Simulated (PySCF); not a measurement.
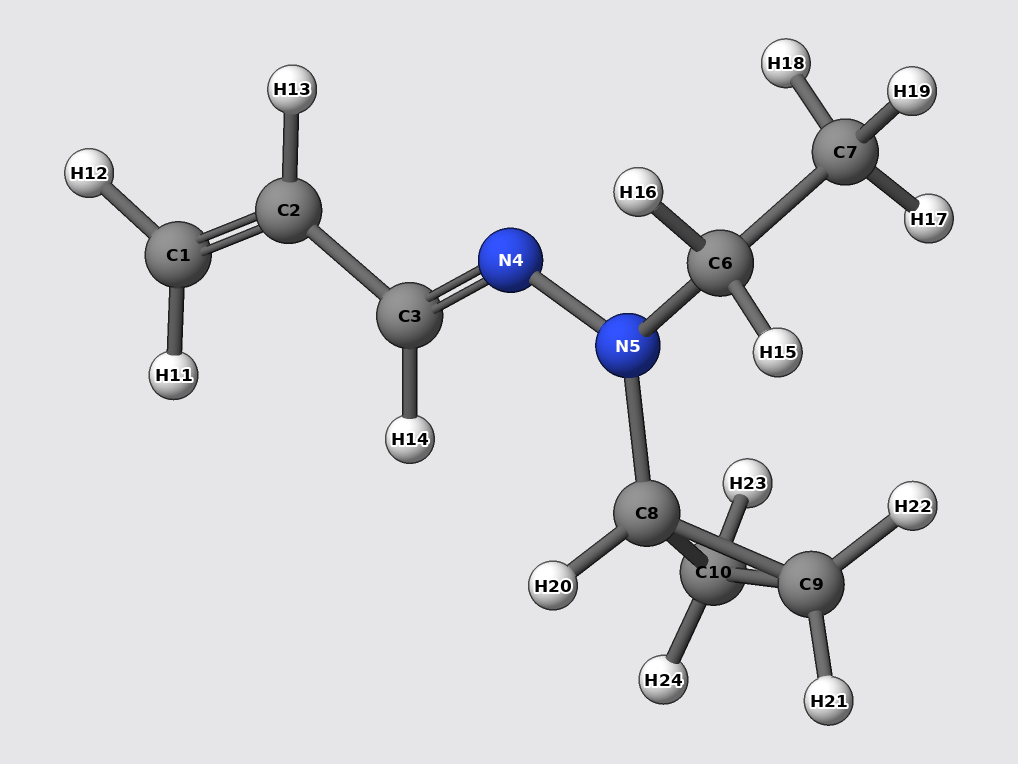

The questions are on IAO charges. Computed geometry: GFN2-xTB optimisation. No frequency run is at hand to confirm it as a minimum. Method: PBE0/pcSseg-1, gas phase (PySCF 2.14.0).

> Which atom carries the highest charge (most positive or least negative)?

H13, H21, H23 (0.16 e).

> And the lowest?

C7 (−0.42 e).

Give the IAO charges atom by atom.

```csv
atom,value (e)
C1,−0.34
C2,−0.13
C3,−0.08
N4,−0.18
N5,−0.07
C6,−0.14
C7,−0.42
C8,−0.06
C9,−0.29
C10,−0.30
H11,0.14
H12,0.15
H13,0.16
H14,0.11
H15,0.14
H16,0.15
H17,0.13
H18,0.15
H19,0.14
H20,0.14
H21,0.16
H22,0.15
H23,0.16
H24,0.15
```

Timing: the PBE0/pcSseg-1 NMR shielding run behind this (24 atoms in its input) took 74 s on one thread of Arm Neoverse V1, with a peak memory of 1 GiB. The host was shared with other jobs, which can slow a run.
